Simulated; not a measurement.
**BH₃O: single-point calculation**

- system: BH₃O
- method: LC-wPBE/pcseg-1, RKS

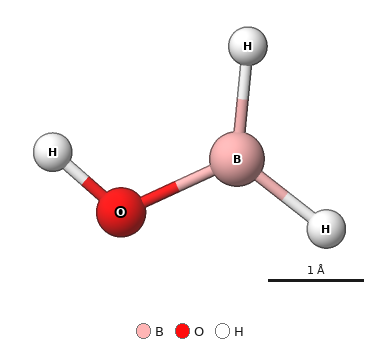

*The structure (ball-and-stick view, seen on its broad side).*

Bond lengths as drawn: B–H 1.20 Å, B–O 1.35 Å and H–O 0.96 Å.

Key numbers

```json
{"quantity": "outcome", "value": "converged"}
{"quantity": "total energy", "value": "−101.822158 hartree"}
{"quantity": "basis functions", "value": "43"}
{"quantity": "SCF solution under orbital rotations", "value": "stable"}
{"quantity": "hardware", "value": "1 thread of Intel Xeon @ 2.50GHz (Skylake/Cascade Lake), 189 GiB of memory available, shared host"}
{"quantity": "wall time", "value": "1.6 s"}
{"quantity": "peak memory", "value": "0.083 GiB"}
```

The input
```yaml
crystal:
  periodic: [false, false, false]
  atoms:
    - {symbol: B, position_ang: [-0.236600, -0.338080, 0.082980]}
    - {symbol: O, position_ang: [0.403500, 0.816520, 0.354180]}
    - {symbol: H, position_ang: [-0.830300, -0.850780, 0.986080]}
    - {symbol: H, position_ang: [-0.200600, -0.814180, -1.019820]}
    - {symbol: H, position_ang: [0.864000, 1.186520, -0.403420]}
basis:
  gaussian:
    orbitals: pcseg-1.json
hamiltonian:
  xc: {name: LC-wPBE}
```

Run as:
```bash
dft run job.yaml --threads 1 --pin off --max-ram 2610MiB --events-out events.jsonl --progress --plain --runs-dir runs
```

What the program printed
```
Functional definition: LC-wPBE
  name "LC-wPBE"
  parameter omega = 0.4/bohr
  exchange = pbe_x_sr(omega) + exact_x_lr(omega)
  correlation = pbe_c
468 factors; their error is unknown
167 factors; integrals over basis functions are off by at most 1.2e-5 eV
mean field evaluation 1: about -2767.9968 eV, gradient 4.0e1 eV
mean field evaluation 2: about -2767.6291 eV, gradient 4.4e1 eV
mean field evaluation 4: about -2770.7364 eV, gradient 5.3e-1 eV
mean field evaluation 8: about -2770.7221 eV, gradient 2.9e-3 eV
mean field -2770.72206240 eV, -101.8221577304 hartree, gradient 2.5e-5 eV, S^2 0.000000; 0 other end points of the search recorded, 0 dependent functions left out
reference -2770.72206241 eV, -101.8221577305 hartree; 8, 8 occupied and 35, 35 virtual orbitals, 468 factors
Total energy: -2770.72206241 eV, -101.8221577305 hartree
```
